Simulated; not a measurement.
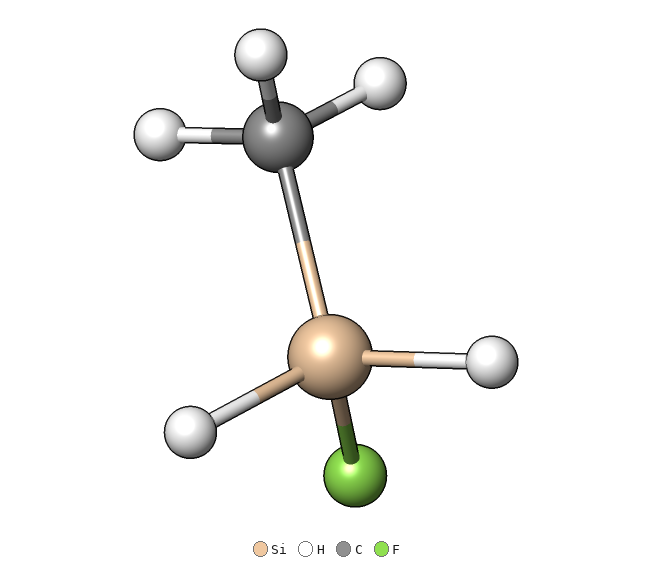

Sticks follow a distance rule. Harmonic vibrations computed with RKS PBE0-D4/def2-TZVP at a stationary point of the same level.

> How many imaginary frequencies does it have?

A minimum: no imaginary frequency, and the lowest mode lies at 160 cm⁻¹.

> How many vibrational modes are there, and where do they lie?

18 modes: 160, 244, 501, 683, 732, 766, 864, 880, 953, 972, 1281, 1443, 1448, 2230, 2232, 3051, 3134, 3144 cm⁻¹.

Timing: the PBE0-D4/def2-TZVP vibrational analysis behind this (8 atoms in its input) needed 19 s on 8 threads of Arm Neoverse V2. The host was shared, so the time is rough. The program was a development build.
